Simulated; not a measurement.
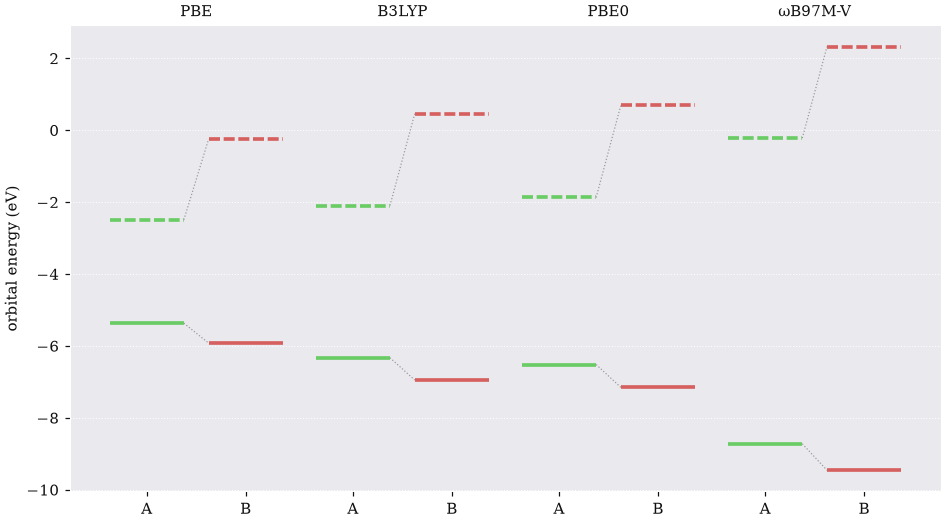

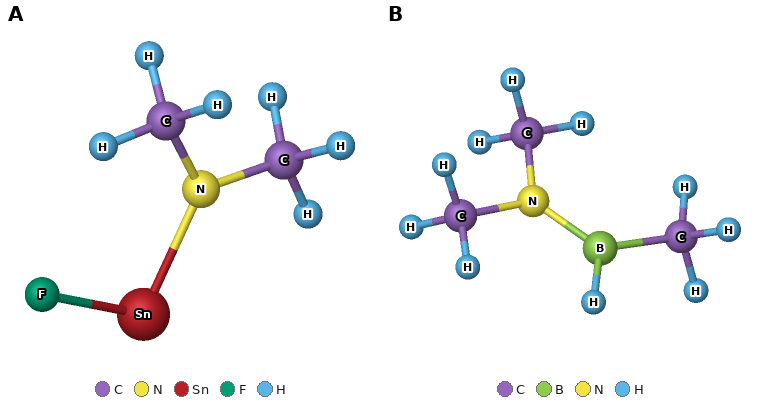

One change: A, C₂H₆FNSn (SMILES C[N](C)[Sn][F]), becomes B, C₃H₁₀BN (SMILES CBN(C)C). SnF (bound through Sn) on N is replaced by CH₄B (bound through B). HOMO (solid) and LUMO (dashed) computed in def2-TZVPP at PBE0-D4/def2-TZVP geometries, both minima by their frequencies, gas phase. Empty levels above zero depend strongly on the basis.

What does the change do to HOMO and LUMO?

Answer. PBE: the HOMO falls by 0.55 eV, the LUMO rises by 2.24 eV, and the separation goes from 2.87 to 5.67 eV. B3LYP: the HOMO falls by 0.62 eV, the LUMO rises by 2.55 eV, and the separation goes from 4.23 to 7.41 eV. PBE0: the HOMO falls by 0.64 eV, the LUMO rises by 2.57 eV, and the separation goes from 4.65 to 7.85 eV. ωB97M-V: the HOMO falls by 0.74 eV, the LUMO rises by 2.54 eV, and the separation goes from 8.50 to 11.78 eV.

Do the functionals agree on the effect?

Answer. They agree on the direction for both levels; the HOMO shift lies between −0.74 and −0.55 eV and the LUMO shift between 2.24 and 2.57 eV, while the separations themselves differ by up to 6.1 eV between functionals.

Note: core potentials past krypton; spin-orbit coupling is left out, and with Sn it can shift these values; one conformer of each flexible molecule.
